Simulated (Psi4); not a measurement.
Energy and gradient calculation of CH4Ga (part 1 of 2)

The run: energy and gradient calculation of CH4Ga, multiplicity 2, SMILES [CH3][GaH]. Method and program: B3LYP/6-31G*, UKS (Psi4 1.11).

The geometry comes from this level: PBE0-D4/def2-TZVP.

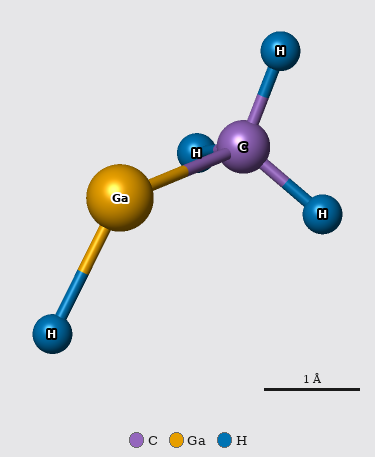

**Figure 1.** The input geometry (ball-and-stick view, seen at a tilt). Sticks mark near contacts.

### Input file (calc.py)
```python
import psi4

psi4.set_memory(1600000000)
psi4.set_num_threads(1)
psi4.core.set_output_file('ch4ga.out', False)

m = psi4.geometry("""
0 2
C
Ga 1 1.989845
H 1 1.088881 2 113.10763
H 1 1.094527 3 109.13126 2 -120.89975
H 1 1.094245 3 109.31474 4 -117.70934
H 2 1.602646 1 119.26959 3 177.57156
symmetry c1
no_reorient
no_com
""")

options = {'reference': 'uks', 'puream': True, 'e_convergence': 1e-09, 'd_convergence': 1e-08, 'scf_type': 'pk', 'dft_radial_points': 99, 'dft_spherical_points': 590, 'maxiter': 200}
psi4.set_options(options)

e_tot, wfn = psi4.gradient("b3lyp/6-31G*", return_wfn=True)
psi4.oeprop(wfn, "WIBERG_LOWDIN_INDICES", "MULLIKEN_CHARGES", "MAYER_INDICES")
print('gradient / Eh bohr^-1')
print(e_tot.np.round(6))
print(f'energy = {wfn.energy():.10f} Eh')
```

Run on 1 thread of AMD EPYC (Zen 3), 24 GiB of memory available, shared host.

Command:
```bash
python calc.py
```

### Output
```
gradient() will perform analytic gradient computation.

   => Loading Basis Set <=

    Name: 6-31G*
    Role: ORBITAL
    Keyword: BASIS

         ---------------------------------------------------------
                                   SCF
                              UKS Reference
                        1 Threads,   1525 MiB Core
         ---------------------------------------------------------

  ==> Geometry <==

    Molecular point group: c1
    Full point group: C1

    Geometry (in Angstrom), charge = 0, multiplicity = 2:

       Center              X                  Y                   Z               Mass
    ------------   -----------------  -----------------  -----------------  -----------------
         C            0.000633945544     0.017528363583    -1.633885642443    12.000000000000
         GA           0.000633945544     0.017528363583     0.355959357557    68.925573500000
         H            0.000633945544     1.019047615770    -2.061227449035     1.007825032230
         H            0.887941052871    -0.520815482592    -1.981536838762     1.007825032230
         H           -0.880876091145    -0.526460937722    -1.986572210525     1.007825032230
         H           -0.058602987943    -1.379250500041     1.139524283494     1.007825032230

  Running in c1 symmetry.

  Rotational constants: A =      3.32114  B =      0.30148  C =      0.29146 [cm^-1]
  Rotational constants: A =  99565.13192  B =   9038.24587  C =   8737.76498 [MHz]
  Nuclear repulsion =   89.871005281637608

  Charge       = 0
  Multiplicity = 2
  Electrons    = 41
  Nalpha       = 21
  Nbeta        = 20

  ==> Algorithm <==

  SCF Algorithm Type is PK.
  DIIS enabled.
  MOM disabled.
  Fractional occupation disabled.
  Guess Type is SAD.
  Energy threshold   = 1.00e-09
  Density threshold  = 1.00e-08
  Integral threshold = 1.00e-12

  ==> Primary Basis <==

  Basis Set: 6-31G*
    Blend: 6-31G*
    Number of shells: 26
    Number of basis functions: 54
    Number of Cartesian functions: 58
    Spherical Harmonics?: true
    Max angular momentum: 2

  ==> DFT Potential <==

   => LibXC <=

    Version 7.1.2

   => Composite Functional: B3LYP <=

    B3LYP Hyb-GGA Exchange-Correlation Functional

    Deriv               =              1
    GGA                 =           TRUE
    Meta                =          FALSE

    Exchange Hybrid     =           TRUE
    MP2 Hybrid          =          FALSE

   => Exchange Functionals <=

    0.0800   Slater exchange
    0.7200         Becke 88

   => Exact (HF) Exchange <=

    0.2000               HF

   => Correlation Functionals <=

    0.1900   Vosko, Wilk & Nusair (VWN5_RPA)
    0.8100   Lee, Yang & Parr

   => LibXC Density Thresholds  <==

    XC_HYB_GGA_XC_B3LYP:  1.00E-15

   => Molecular Quadrature <=

    Radial Scheme          =       TREUTLER
    Pruning Scheme         =           NONE
    Nuclear Scheme         =       TREUTLER

    Blocking Scheme        =         OCTREE
    BS radius alpha        =              1
    Pruning alpha          =              1
    Radial Points          =             99
    Spherical Points       =            590
    Total Points           =         335681
    Total Blocks           =           2456
    Max Points             =            256
    Max Functions          =             54
    Weights Tolerance      =       1.00E-15

  ==> Integral Setup <==

  Using in-core PK algorithm.
   Calculation information:
      Number of atoms:                   6
      Number of AO shells:              26
      Number of primitives:             74
      Number of atomic orbitals:        58
      Number of basis functions:        54

      Integral cutoff                 1.00e-12
      Number of threads:                 1

  Performing in-core PK
  Using 2206710 doubles for integral storage.
  We computed 60456 shell quartets total.
  Whereas there are 61776 unique shell quartets.

  ==> DiskJK: Disk-Based J/K Matrices <==

    J tasked:                  Yes
    K tasked:                  Yes
    wK tasked:                  No
    Memory [MiB]:              712
    Schwarz Cutoff:          1E-12

  Cached 100.0% of DFT collocation blocks in 0.422 [GiB].

  Minimum eigenvalue in the overlap matrix is 1.6582343602E-02.
  Reciprocal condition number of the overlap matrix is 3.4641975893E-03.
    Using symmetric orthogonalization.

  ==> Pre-Iterations <==

  SCF Guess: Superposition of Atomic Densities via on-the-fly atomic UHF (no occupation information).

   -------------------------
    Irrep   Nso     Nmo
   -------------------------
     A         54      54
   -------------------------
    Total      54      54
   -------------------------

  ==> Iterations <==

                        Total Energy        Delta E     RMS |[F,P]|

   @UKS iter SAD: -1961.31387031541067   -1.96131e+03   0.00000e+00
   @UKS iter   1: -1963.17422738276900   -1.86036e+00   5.45394e-02 DIIS/ADIIS
   @UKS iter   2: -1928.84684564895315    3.43274e+01   1.70699e-01 ADIIS
   @UKS iter   3: -1963.49362336884815   -3.46468e+01   5.62752e-02 DIIS/ADIIS
   @UKS iter   4: -1965.08071629617348   -1.58709e+00   1.62356e-03 DIIS/ADIIS
   @UKS iter   5: -1965.07940469545383    1.31160e-03   2.01415e-03 DIIS/ADIIS
   @UKS iter   6: -1965.08654296142981   -7.13827e-03   2.17338e-04 DIIS/ADIIS
   @UKS iter   7: -1965.08663439429552   -9.14329e-05   2.65468e-05 DIIS
   @UKS iter   8: -1965.08663602905381   -1.63476e-06   6.93610e-06 DIIS
   @UKS iter   9: -1965.08663623285838   -2.03805e-07   2.44077e-06 DIIS
   @UKS iter  10: -1965.08663626037242   -2.75140e-08   8.30641e-07 DIIS
   @UKS iter  11: -1965.08663626407292   -3.70051e-09   1.44140e-07 DIIS
   @UKS iter  12: -1965.08663626422072   -1.47793e-10   2.57195e-08 DIIS
   @UKS iter  13: -1965.08663626422526   -4.54747e-12   6.08701e-09 DIIS
  Energy and wave function converged.

  ==> Post-Iterations <==

   Electrons on quadrature grid:
      Nalpha   =   20.9999998169 ; deviation = -1.831e-07
      Nbeta    =   19.9999999012 ; deviation = -9.883e-08
      Ntotal   =   40.9999997181 ; deviation = -2.819e-07

   @Spin Contamination Metric:   1.699254582E-03
   @S^2 Expected:                7.500000000E-01
   @S^2 Observed:                7.516992546E-01
   @S   Expected:                5.000000000E-01
   @S   Observed:                5.000000000E-01

    Orbital Energies [Eh]
    ---------------------

    Alpha Occupied:

       1A   -372.549635     2A    -45.943173     3A    -40.699683
       4A    -40.697617     5A    -40.696128     6A    -10.165585
       7A     -5.511427     8A     -3.798395     9A     -3.791548
      10A     -3.787359    11A     -0.830996    12A     -0.827984
      13A     -0.824872    14A     -0.824527    15A     -0.820840
      16A     -0.683484    17A     -0.422033    18A     -0.401201
      19A     -0.400065    20A     -0.292387    21A     -0.180698

    Alpha Virtual:

      22A     -0.063727    23A      0.029985    24A      0.075104
      25A      0.086548    26A      0.122704    27A      0.132110
      28A      0.190330    29A      0.191914    30A      0.197842
      31A      0.262836    32A      0.410390    33A      0.415949
      34A      0.424142    35A      0.490119    36A      0.543123
      37A      0.663219    38A      0.677490    39A      0.744332
      40A      0.880944    41A      0.894207    42A      1.004964
      43A      1.060059    44A      1.210144    45A      1.743205
      46A      1.744483    47A      2.060728    48A      2.255770
      49A      2.257367    50A      2.825863    51A      2.842819
      52A      2.877905    53A      2.931778    54A      2.969358

    Beta Occupied:

       1A   -372.548753     2A    -45.942729     3A    -40.699464
       4A    -40.696493     5A    -40.695645     6A    -10.163035
       7A     -5.509860     8A     -3.797208     9A     -3.788769
      10A     -3.786895    11A     -0.828600    12A     -0.824995
      13A     -0.823975    14A     -0.821774    15A     -0.818071
      16A     -0.677693    17A     -0.407234    18A     -0.398852
      19A     -0.391922    20A     -0.275535

    Beta Virtual:

      21A     -0.089072    22A     -0.052388    23A      0.034910
      24A      0.079460    25A      0.098645    26A      0.125823
      27A      0.143211    28A      0.194569    29A      0.201667
      30A      0.207516    31A      0.271743    32A      0.424808
      33A      0.441623    34A      0.441798    35A      0.498671
      36A      0.556256    37A      0.666103    38A      0.683889
      39A      0.758013    40A      0.885797    41A      0.897609
      42A      1.010842    43A      1.076045    44A      1.213192
      45A      1.750060    46A      1.753882    47A      2.071229
      48A      2.261071    49A      2.261649    50A      2.833071
      51A      2.851725    52A      2.882666    53A      2.936663
      54A      2.978485

    Final Occupation by Irrep:
              A
    DOCC [    20 ]
    SOCC [     1 ]
    NA   [    21 ]
    NB   [    20 ]

  @UKS Final Energy: -1965.08663626422526

   => Energetics <=

    Nuclear Repulsion Energy =             89.8710052816376077
    One-Electron Energy =               -2915.4084353178186575
    Two-Electron Energy =                 926.4169719323342633
    DFT Exchange-Correlation Energy =     -65.9661781603785613
    Empirical Dispersion Energy =           0.0000000000000000
    VV10 Nonlocal Energy =                  0.0000000000000000
    Total Energy =                      -1965.0866362642252625

  UHF NO Occupations:
  HONO-2 :   19  A 1.9997670
  HONO-1 :   20  A 1.9994754
  HONO-0 :   21  A 1.0000000
  LUNO+0 :   22  A 0.0005246
  LUNO+1 :   23  A 0.0002330
  LUNO+2 :   24  A 0.0000369
  LUNO+3 :   25  A 0.0000190

Computation Completed

Properties will be evaluated at   0.000000,   0.000000,   0.000000 [a0]

Properties computed using the SCF density matrix

 Multipole Moments:

 ------------------------------------------------------------------------------------
     Multipole            Electronic (a.u.)      Nuclear  (a.u.)        Total (a.u.)
 ------------------------------------------------------------------------------------

 L = 1.  Multiply by 2.5417464519 to convert [e a0] to [Debye]
 Dipole X            :          0.0527116           -0.0518694            0.0008423
 Dipole Y            :          1.4408231           -1.4341696            0.0066536
 Dipole Z            :          6.5726250           -6.9133476           -0.3407225
 Magnitude           :                                                    0.3407885

 ------------------------------------------------------------------------------------

	total time  =         13 seconds =       0.22 minutes

         ------------------------------------------------------------
                                   SCF GRAD
         ------------------------------------------------------------
```

Run time: the Psi4 run behind this (6 atoms in its input) took 18 s (wall time) on one thread of AMD EPYC 7B13 (Zen 3). The machine was shared with other jobs.
